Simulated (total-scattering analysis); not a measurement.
# From S(Q) to G(r): range and window, shown on amorphous Ni

Amorphous Ni at 300 K, in a periodic box of 600 atoms; classical molecular dynamics, ADP Ni potential (Mishin, Mehl and Papaconstantopoulos, Acta Mater. 53, 4029 (2005)). The density is 8.68 g/cm³. All curves are averages over 8.4 ps. How it was made: 600 atoms placed at random at 7.86 g/cm³, melted at 2330 K for 8 ps, cooled at 50 K/ps. So fast a quench leaves no time for crystals.

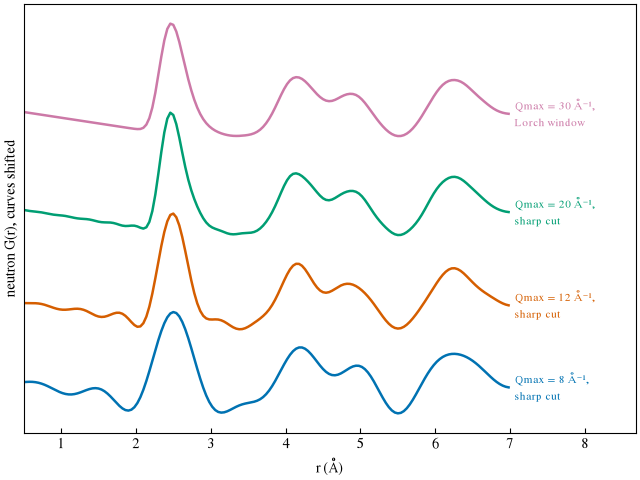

G(r) is the sine transform of Q(S(Q) − 1), and S(Q) is only known up to some Qmax. With a sharp cut and a larger Qmax narrow peaks get sharper: the one at 2.46 Å rises from 6.4 Å⁻² at 8 Å⁻¹ to 9.0 Å⁻² at 20 Å⁻¹.

Unless a measurement is named, the values are calculated.

The run (LAMMPS, dynamics of 44894 steps in all, Ni, 600 atoms) took 76 s on 1 thread of AMD EPYC 9R45 (Zen 5), shared host.
